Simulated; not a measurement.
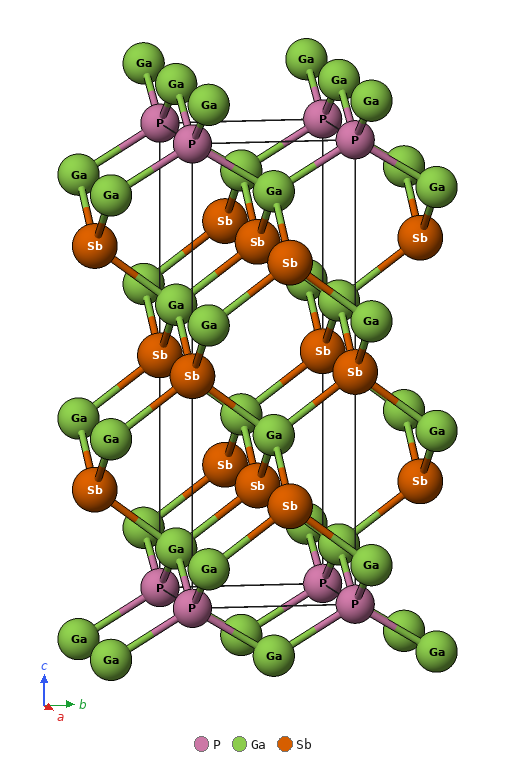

Ball-and-stick drawing of the structure, looking slightly off an axis. The conventional unit cell is outlined; an atom on or near a face, edge or corner is repeated at each equivalent position. Every bond is drawn to its end, so some atoms lie outside the box.

Ga4Sb3P, space group P-4m2 (No. 115), a = 4.220 Å, b = 4.220 Å, c = 11.907 Å, α = 90.00°, β = 90.00°, γ = 90.00°. Origin of the cell: a structure type filled with these elements by a generator (whether the compound takes this form wasn't checked). Earlier steps of the study, as a rule a relaxation of our own, may have changed the cell and positions, so they can lie some per cent off the listed ones. The program was used for an electronic-structure calculation on it.

This one geometry was computed with an electronic-structure code (DFT, plane waves, PAW) at four levels of theory: HSE06, r2SCAN, PBE and PBE with spin-orbit coupling. It was relaxed beforehand with r2SCAN.

> Which level gives the highest pressure at this volume, and what does that say about its equilibrium volume?

Highest: PBE (2.1 GPa) and PBE with spin-orbit coupling (2.1 GPa), which points to the largest equilibrium volume. Lowest, with the smallest volume: HSE06 (0.3 GPa) and r2SCAN (0.0 GPa). Levels within 0.5 GPa of each other can't be told apart.

> How does the band gap change with the level of theory?

PBE: a gap of 0.06 eV, direct; PBE with spin-orbit coupling: a gap of 0.13 eV, indirect, though the smallest direct gap is only 2 meV larger; r2SCAN: a gap of 0.44 eV, direct; HSE06: a gap of 0.80 eV, direct.

> Collect the results in a table.

| level | cutoff (eV) | k-mesh of the run's cell | gap (eV) | pressure (GPa) |
| --- | --- | --- | --- | --- |
| HSE06 | 420 | 4×4×2 | 0.80 | 0.3 |
| r2SCAN | 500 | 6×6×2 | 0.44 | 0.0 |
| PBE | 420 | 6×6×2 | 0.06 | 2.1 |
| PBE with spin-orbit coupling | 420 | 6×6×2 | 0.13 | 2.1 |

Gaps are taken on the k-mesh, the band path or extra points of each run.

Run times: 4 timed runs behind this (inputs of 8 atoms) took 17 s to 2.3 min of wall time each, on 4 threads of Arm Neoverse V2. Of these: PBE band structure, 17 s; r2SCAN single point, 17 s; HSE06 single point, 2.3 min. Launch command: `dft run input.yaml --threads 4 --pin off --max-ram 6451MiB --backend cpu --events-out ev --progress --plain --runs-dir out`. The times give a sense of scale, and aren't a controlled comparison. The hosts were shared, and the program was a development build.
